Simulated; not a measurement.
# Cr(100): dipole of the cell against applied field, fitted and tested on a withheld row

System: Cr(100), 6 Cr in the cell. Cell as run: a = 2.880, b = 2.880, c = 25.200 Å, angles 90.0, 90.0, 90.0°, 6 atoms. From the study “How Cr(100) screens a field”.

Method: plane-wave DFT, r2SCAN, built-in PAW; screening of a field by a metal slab. The program's warnings: stability check not made and xc potential rough in thin density. The atoms are held at bulk positions with the tabulated experimental lattice constant.

Results; the value marked ? is withheld:

| applied field (V/Å) | dipole of the cell (e·Å) |
| --- | --- |
| -0.2 | -0.1013 |
| -0.1 | -0.0506 |
| -0.05 | -0.0253 |
| 0 | 0.0000 |
| 0.05 | 0.0253 |
| 0.1 | 0.0506 |
| 0.2 | ? |
| 0.4 | 0.2028 |

What dipole of the cell should the row at applied field = 0.2 V/Å hold? Fit a suitable law to the other rows.

**Law.** In a weak field the induced dipole is proportional to the field, so the points should lie on a straight line whose intercept is the permanent dipole. In symbols, p = c0 + c1 F, with dipole of the cell in e·Å.

**Fit.** Least squares on 7 rows: the means are 0.0285714 for F and 0.0145 for the value; the sums about the means are Sxx = 0.219286 and Sxy = 0.11113. So c1 = Sxy/Sxx = 0.506782 and c0 = 0.0145 − c1 × 0.0285714 = 2.0521e-5.

| applied field (V/Å) | computed | fit | computed − fit |
| --- | --- | --- | --- |
| -0.2 | -0.1013 | -0.10134 | 0.00004 |
| -0.1 | -0.0506 | -0.05066 | 0.00006 |
| -0.05 | -0.0253 | -0.02532 | 0.00002 |
| 0 | 0.0000 | 0.00002 | -0.00002 |
| 0.05 | 0.0253 | 0.02536 | -0.00006 |
| 0.1 | 0.0506 | 0.05070 | -0.00010 |
| 0.4 | 0.2028 | 0.20273 | 0.00007 |

The slope, 0.507 e Å²/V, is the response of the cell; times 14.40 eV Å it is a polarisability volume α of 7.3 Å³. Over the cell's area of 8.294 Å², 4πα/A = 11.1 Å, which in a slab model is d (1 − 1/ε).

**Prediction.** At applied field = 0.2 V/Å the law predicts 0.10138 e·Å. The computed value is 0.1013 e·Å, 0.00008 below the prediction (0.1 % of it). The row lies between fitted rows, so this is an interpolation. The miss is 1.3 times the rms residual of the fit, 0.00006.

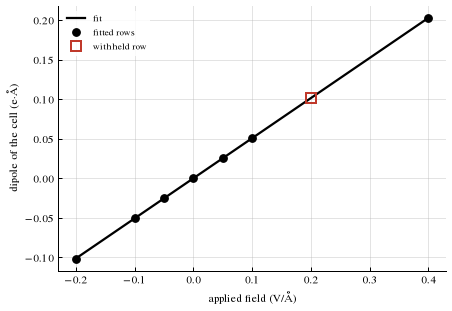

The rows, the fitted law and the withheld row.

Measured cost of this study's runs, whether or not they are used above (SCF, r2SCAN, spin-polarised, Cr, 6 atoms, k-mesh 18×18×1, cutoff 500 eV): 8 runs, 2.4 to 2.5 min each, on 4 threads of Arm Neoverse V2, shared host.

[Hosts, paths, dates, database ids (printed as entryN), source tags and the programs' standing remarks are cut or masked in the printed files.]

[Maps of the electrostatic potential energy from the program leave out the sawtooth potential of an applied field or a dipole correction, so their vacuum need not be flat; planar profiles and work functions include it.]
